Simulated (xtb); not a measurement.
## Run report: C2H3N2Si (charge −1), molecular dynamics

System: C2H3N2Si, charge −1, SMILES C=N[SiH-]C#N.
Method: GFN2-xTB (xtb 6.7.1 later snapshot).

The geometry was optimised with GFN2-xTB.

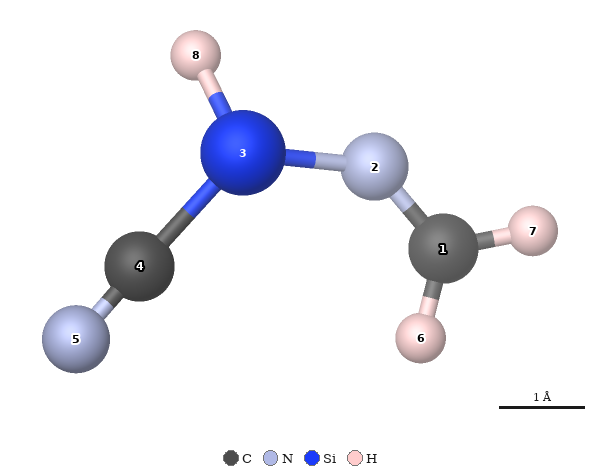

Figure 1. The structure as given in the input (ball-and-stick view, seen at a tilt; atoms are numbered from 1 in the order of the input).

### The input (geom.xyz)
```
8

C     -0.86763600     0.80522800     1.23234900
N     -0.63429100    -0.38128900     0.81466400
Si     0.50481600    -1.07596800    -0.19677200
C      1.21712000    -0.15932700    -1.61749800
N      1.91927400     0.40684100    -2.35477800
H     -0.48696000     1.72649000     0.77354200
H     -1.50083400     0.94760100     2.11023300
H     -0.15148900    -2.26956600    -0.76172900
```

### File detailed.inp
```
$md
   temp=200
   time=0.2
   step=1
   dump=20
   hmass=1
   shake=0
   nvt=false
$end
```

Machine: 1 thread of Arm Neoverse V1, 24 GiB of memory available, shared host.

Command:
```bash
xtb geom.xyz -I detailed.inp --chrg -1 --md > out.txt
```

### The program's output
```
* xtb version 6.7.1
   ID    Z sym.   atoms
    1    6 C      1, 4
    2    7 N      2, 5
    3   14 Si     3
    4    1 H      6-8

           -------------------------------------------------
          |                Calculation Setup                |
           -------------------------------------------------

          program call               : xtb geom.xyz -I detailed.inp --chrg -1 --md
          coordinate file            : geom.xyz
          omp threads                :                     1

           -------------------------------------------------
          |                 G F N 2 - x T B                 |
           -------------------------------------------------

      * Hamiltonian:
        H0-scaling (s, p, d)           1.850000    2.230000    2.230000
        zeta-weighting                 0.500000
      * Dispersion:
        s8                             2.700000
        a1                             0.520000
        a2                             5.000000
        s9                             5.000000
      * Repulsion:
        kExp                           1.500000    1.000000
        rExp                           1.000000
      * Coulomb:
        alpha                          2.000000
        third order                    shell-resolved
        anisotropic                    true
        a3                             3.000000
        a5                             4.000000
        cn-shift                       1.200000
        cn-exp                         4.000000
        max-rad                        5.000000

          ...................................................
          :                      SETUP                      :
          :.................................................:
          :  # basis functions                  29          :
          :  # atomic orbitals                  28          :
          :  # shells                           14          :
          :  # electrons                        26          :
          :  max. iterations                   250          :
          :  Hamiltonian                  GFN2-xTB          :
          :  restarted?                      false          :
          :  GBSA solvation                  false          :
          :  PC potential                    false          :
          :  electronic temp.          300.0000000     K    :
          :  accuracy                    1.0000000          :
          :  -> integral cutoff          0.2500000E+02      :
          :  -> integral neglect         0.1000000E-07      :
          :  -> SCF convergence          0.1000000E-05 Eh   :
          :  -> wf. convergence          0.1000000E-03 e    :
          :  Broyden damping             0.4000000          :
          :  net charge                         -1          :
          :  unpaired electrons                  0          :
          ...................................................

 iter      E             dE          RMSdq      gap      omega  full diag
   1    -13.6068526 -0.136069E+02  0.742E+00    2.02       0.0  T
   2    -13.5391422  0.677104E-01  0.522E+00    1.34       1.0  T
   3    -13.5891109 -0.499687E-01  0.509E+00    1.83       1.0  T
   4    -13.6694588 -0.803480E-01  0.216E+00    1.57       1.0  T
   5    -13.6781210 -0.866221E-02  0.118E+00    1.46       1.0  T
   6    -13.6811640 -0.304294E-02  0.476E-01    1.40       1.0  T
   7    -13.6812626 -0.985957E-04  0.344E-01    1.43       1.0  T
   8    -13.6816285 -0.365911E-03  0.146E-01    1.43       1.0  T
   9    -13.6816494 -0.209127E-04  0.571E-02    1.42       1.0  T
  10    -13.6816590 -0.961503E-05  0.232E-02    1.42       1.5  T
  11    -13.6816593 -0.253696E-06  0.154E-02    1.42       2.3  T
  12    -13.6816594 -0.947710E-07  0.391E-03    1.42       9.0  T
  13    -13.6816594 -0.772073E-07  0.143E-03    1.42      24.7  T
  14    -13.6816594 -0.794632E-08  0.131E-04    1.42     270.8  T
  15    -13.6816594 -0.181721E-10  0.369E-05    1.42     957.1  T

   *** convergence criteria satisfied after 15 iterations ***

         #    Occupation            Energy/Eh            Energy/eV
      -------------------------------------------------------------
         1        2.0000           -0.4802605             -13.0686
       ...           ...                  ...                  ...
         7        2.0000           -0.2634194              -7.1680
         8        2.0000           -0.2613933              -7.1129
         9        2.0000           -0.2548382              -6.9345
        10        2.0000           -0.2403107              -6.5392
        11        2.0000           -0.2027756              -5.5178
        12        2.0000           -0.1640625              -4.4644
        13        2.0000           -0.1005938              -2.7373 (HOMO)
        14                         -0.0484353              -1.3180 (LUMO)
        15                         -0.0273637              -0.7446
        16                         -0.0011578              -0.0315
        17                          0.0774219               2.1068
        18                          0.1082920               2.9468
       ...                                ...                  ...
        28                          1.2051904              32.7949
      -------------------------------------------------------------
                  HL-Gap            0.0521585 Eh            1.4193 eV
             Fermi-level           -0.0745146 Eh           -2.0276 eV

 SCC (total)                   0 d,  0 h,  0 min,  0.005 sec
 SCC setup                      ...        0 min,  0.000 sec (  1.677%)
 Dispersion                     ...        0 min,  0.000 sec (  0.769%)
 classical contributions        ...        0 min,  0.000 sec (  0.149%)
 integral evaluation            ...        0 min,  0.001 sec ( 12.580%)
 iterations                     ...        0 min,  0.003 sec ( 62.453%)
 molecular gradient             ...        0 min,  0.001 sec ( 20.906%)
 printout                       ...        0 min,  0.000 sec (  1.169%)

         :::::::::::::::::::::::::::::::::::::::::::::::::::::
         ::                     SUMMARY                     ::
         :::::::::::::::::::::::::::::::::::::::::::::::::::::
         :: total energy             -13.470430162822 Eh    ::
         :: gradient norm              0.000059916736 Eh/a0 ::
         :: HOMO-LUMO gap              1.419304265726 eV    ::
         ::.................................................::
         :: SCC energy               -13.681656985832 Eh    ::
         :: -> isotropic ES            0.129967580268 Eh    ::
         :: -> anisotropic ES          0.008340420135 Eh    ::
         :: -> anisotropic XC          0.019485558743 Eh    ::
         :: -> dispersion             -0.006194128351 Eh    ::
         :: repulsion energy           0.211226823009 Eh    ::
         :: add. restraining           0.000000000000 Eh    ::
         :: total charge              -1.000000000000 e     ::
         :::::::::::::::::::::::::::::::::::::::::::::::::::::

           -------------------------------------------------
          |                Property Printout                |
           -------------------------------------------------

    * Orbital Energies and Occupations

         #    Occupation            Energy/Eh            Energy/eV
      -------------------------------------------------------------
         1        2.0000           -0.4802605             -13.0686
         2        2.0000           -0.4253361             -11.5740
         3        2.0000           -0.4136717             -11.2566
         4        2.0000           -0.3508454              -9.5470
         5        2.0000           -0.3123574              -8.4997
         6        2.0000           -0.2835784              -7.7166
         7        2.0000           -0.2634194              -7.1680
         8        2.0000           -0.2613933              -7.1129
         9        2.0000           -0.2548382              -6.9345
        10        2.0000           -0.2403107              -6.5392
        11        2.0000           -0.2027756              -5.5178
        12        2.0000           -0.1640625              -4.4644
        13        2.0000           -0.1005938              -2.7373 (HOMO)
        14                         -0.0484353              -1.3180 (LUMO)
        15                         -0.0273637              -0.7446
        16                         -0.0011578              -0.0315
        17                          0.0774219               2.1068
        18                          0.1082920               2.9468
        19                          0.1387715               3.7762
        20                          0.2232613               6.0752
        21                          0.2515628               6.8454
        22                          0.3137732               8.5382
        23                          0.4476263              12.1805
        24                          0.5427205              14.7682
       ...                                ...                  ...
        28                          1.2051904              32.7949
      -------------------------------------------------------------
                  HL-Gap            0.0521585 Eh            1.4193 eV
             Fermi-level           -0.0745146 Eh           -2.0276 eV

     #   Z          covCN         q      C6AA      α(0)
     1   6          2.814    -0.014    28.352     8.724
     2   7          1.732    -0.373    30.501     8.172
     3  14          2.675     0.176   190.102    30.280
     4   6          1.792    -0.031    32.051     9.150
     5   7          0.912    -0.408    30.590     7.999
     6   1          0.924    -0.081     4.926     3.471
     7   1          0.924    -0.066     4.508     3.320
     8   1          0.915    -0.202    10.967     5.180

 Mol. C6AA /au·bohr⁶  :       1845.813279
 Mol. C8AA /au·bohr⁸  :      62915.912980
 Mol. α(0) /au        :         76.294944

Wiberg/Mayer (AO) data.
largest (>0.10) Wiberg bond orders for each atom

 ---------------------------------------------------------------------------
     #   Z sym  total        # sym  WBO       # sym  WBO       # sym  WBO
 ---------------------------------------------------------------------------
     1   6      3.959 --     2      1.691     7      0.961     6      0.957
                             3      0.256
     2   7      3.167 --     1      1.691     3      1.315
     3  14      3.533 --     2      1.315     4      0.966     8      0.843
                             1      0.256     5      0.125
     4   6      3.838 --     5      2.736     3      0.966
     5   7      2.945 --     4      2.736     3      0.125
     6   1      0.994 --     1      0.957
     7   1      0.995 --     1      0.961
     8   1      0.959 --     3      0.843
 ---------------------------------------------------------------------------

Topologies differ in total number of bonds
Writing topology from bond orders to xtbtopo.mol

molecular dipole:
                 x           y           z       tot (Debye)
 q only:       -0.596       0.071       1.150
   full:       -1.043       0.289       1.157       4.028
molecular quadrupole (traceless):
                xx          xy          yy          xz          yz          zz
 q only:        1.175      -2.123       4.234      12.396      -0.357      -5.409
  q+dip:       -0.251      -1.564       5.903      13.146       2.013      -5.652
   full:       -0.640      -2.620       6.922      13.827       3.112      -6.282

           -------------------------------------------------
          | TOTAL ENERGY              -13.470430162822 Eh   |
          | GRADIENT NORM               0.000059916736 Eh/α |
          | HOMO-LUMO GAP               1.419304265726 eV   |
           -------------------------------------------------
           -------------------------------------------------
          |               Molecular Dynamics                |
           -------------------------------------------------
 trajectories on xtb.trj or xtb.trj.<n>

 MD time /ps        :    0.20
 dt /fs             :    1.00
 SCC accuracy       :    2.00
 temperature /K     :  200.00
 max steps          :   200
 block length (av.) :  5000
 dumpstep(trj) /fs  :   20.00    20
 dumpstep(coords)/fs: 1000.00  1000
 H atoms mass (amu) :     1
 # deg. of freedom  :    24
 SHAKE off
         time (ps)    <Epot>      Ekin   <T>   T     Etot       error
      0    0.00      0.00000   0.0323    0.    0.   -13.43813    0.0000
 average properties
 Epot               :  -13.388465839965351
 Epot (accurate SCC):  -13.454770175918021
 Ekin               :   1.4378585403894030E-002
 Etot               :  -13.374087254561456
 T                  :   378.36687018038293
 normal exit of md()

------------------------------------------------------------------------
------------------------------------------------------------------------
 total:
 *  cpu-time:     0 d,  0 h,  0 min,  0.705 sec
 * ratio c/w:     1.000 speedup
 SCF:
 *  cpu-time:     0 d,  0 h,  0 min,  0.005 sec
 * ratio c/w:     1.000 speedup
 MD:
 *  cpu-time:     0 d,  0 h,  0 min,  0.693 sec
 * ratio c/w:     1.000 speedup
```

### Standard error
```
normal termination of xtb
```

### Trajectory as extended XYZ (Å, eV, eV/Å), 10 frames, from step=0 to step=9
```
8
Properties=species:S:1:pos:R:3 step=0 time_fs=0.0 energy=-366.54908
C    -0.8676    0.8052    1.2324
N    -0.6343   -0.3813    0.8147
Si    0.5048   -1.0760   -0.1968
C     1.2171   -0.1593   -1.6175
N     1.9193    0.4068   -2.3548
H    -0.4870    1.7265    0.7735
H    -1.5008    0.9476    2.1102
H    -0.1515   -2.2696   -0.7617
8
Properties=species:S:1:pos:R:3 step=1 time_fs=20.0 energy=-366.15193
C    -0.9155    0.7846    1.2821
N    -0.5701   -0.2961    0.7336
Si    0.5191   -1.1301   -0.2038
C     1.2150   -0.0940   -1.5593
N     1.8965    0.3720   -2.3527
H    -0.7233    1.6744    0.6446
H    -1.3116    0.9409    2.2869
H    -0.2981   -2.1293   -0.7880
8
Properties=species:S:1:pos:R:3 step=2 time_fs=40.0 energy=-366.06604
C    -0.9050    0.8472    1.2637
N    -0.5930   -0.3139    0.8138
Si    0.5127   -1.1457   -0.1912
C     1.1763   -0.1203   -1.6333
N     1.9429    0.4059   -2.3795
H    -0.4556    1.8764    1.1343
H    -1.7174    0.6863    1.9868
H     0.0295   -2.2984   -0.9717
8
Properties=species:S:1:pos:R:3 step=3 time_fs=60.0 energy=-366.16242
C    -0.8262    0.7613    1.2637
N    -0.6878   -0.3920    0.7674
Si    0.5330   -1.0244   -0.2090
C     1.2435   -0.2270   -1.6094
N     1.8856    0.4047   -2.3445
H    -0.2971    1.6249    0.9536
H    -1.6529    0.8909    2.0100
H    -0.3887   -2.2378   -0.4422
8
Properties=species:S:1:pos:R:3 step=4 time_fs=80.0 energy=-365.92728
C    -0.8226    0.7800    1.3072
N    -0.7286   -0.3890    0.7650
Si    0.4776   -1.0571   -0.1460
C     1.3115   -0.2198   -1.6801
N     1.9076    0.4404   -2.3969
H    -0.4767    1.6154    0.6535
H    -1.2537    1.0594    2.2469
H     0.3522   -2.3294   -1.0516
8
Properties=species:S:1:pos:R:3 step=5 time_fs=100.0 energy=-366.25313
C    -0.9072    0.8193    1.2495
N    -0.6191   -0.3768    0.8196
Si    0.4964   -1.0994   -0.2189
C     1.2710   -0.1350   -1.5796
N     1.9209    0.4090   -2.4062
H    -0.5109    1.8450    0.9362
H    -1.3608    0.8549    2.2334
H    -0.2502   -2.3864   -0.4230
8
Properties=species:S:1:pos:R:3 step=6 time_fs=120.0 energy=-366.04768
C    -0.9097    0.8079    1.2399
N    -0.4597   -0.3408    0.8656
Si    0.4910   -1.0941   -0.2393
C     1.1542   -0.1190   -1.5808
N     1.9276    0.3496   -2.3307
H    -0.7283    1.7852    0.8990
H    -1.8910    0.7351    1.7908
H    -0.2471   -2.0856   -0.9428
8
Properties=species:S:1:pos:R:3 step=7 time_fs=140.0 energy=-366.15799
C    -0.9715    0.7957    1.2517
N    -0.5536   -0.3530    0.8650
Si    0.5172   -1.1208   -0.2153
C     1.1563   -0.0699   -1.6721
N     1.9720    0.3667   -2.3439
H    -0.5063    1.7042    0.7300
H    -1.2873    1.0974    2.2435
H    -0.3963   -2.1275   -0.7538
8
Properties=species:S:1:pos:R:3 step=8 time_fs=160.0 energy=-366.19860
C    -0.7741    0.7751    1.2346
N    -0.6745   -0.4266    0.8251
Si    0.4809   -1.0313   -0.1930
C     1.2055   -0.1722   -1.6530
N     1.9562    0.4009   -2.3482
H    -1.0090    1.6683    0.6132
H    -1.1927    0.9357    2.2487
H    -0.0175   -2.4172   -0.6712
8
Properties=species:S:1:pos:R:3 step=9 time_fs=180.0 energy=-366.16115
C    -0.8255    0.7975    1.2728
N    -0.6578   -0.4164    0.8900
Si    0.4619   -1.0175   -0.2462
C     1.2578   -0.2720   -1.6531
N     1.9230    0.4315   -2.3464
H    -0.3572    1.6781    0.8744
H    -1.5862    1.0104    2.0539
H     0.4763   -2.5310   -0.6372
```

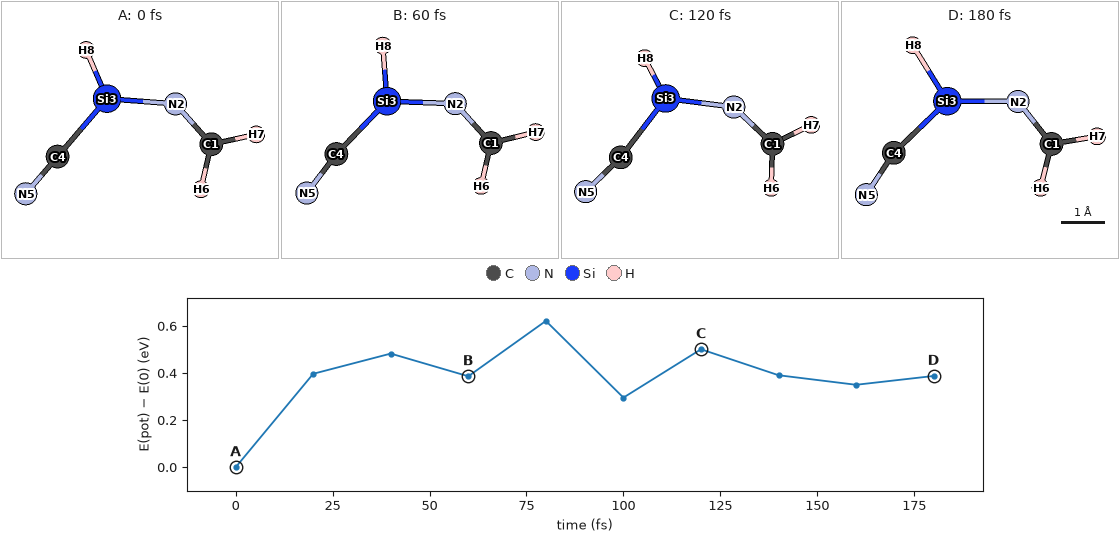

Figure 2. Frames of the molecular dynamics (ball-and-stick, seen on its broad side) above the curves, on which the letters mark them. The trajectory kept here has 10 frames over 180 fs. The potential energy ends 0.388 eV above its first value. After an unweighted best fit of the last frame on the first, the root-mean-square displacement is 0.21 Å, and H8 has moved furthest (0.39 Å).

### Results in brief

- outcome: finished
- trajectory: 10 frames kept, 180 fs
- electrons treated: 26
- potential energy (first step): −13.470430 hartree
- dispersion energy (first step): −0.006194 hartree
- basis functions (first step): 29
- wall time: 0.72 s
- peak memory: 0.074 GiB

### Notes

Settings chosen away from the usual ones: method = gfn2-xtb; task = md; geo = {"prev": "A"}; x = {"md_temperature": 200, "md_time": 0.2, "time_step": 1, "md_dump": 20, "hydrogen_mass": 1, "shake": 0, "nvt": "false"}. So short a trajectory is not equilibrated.
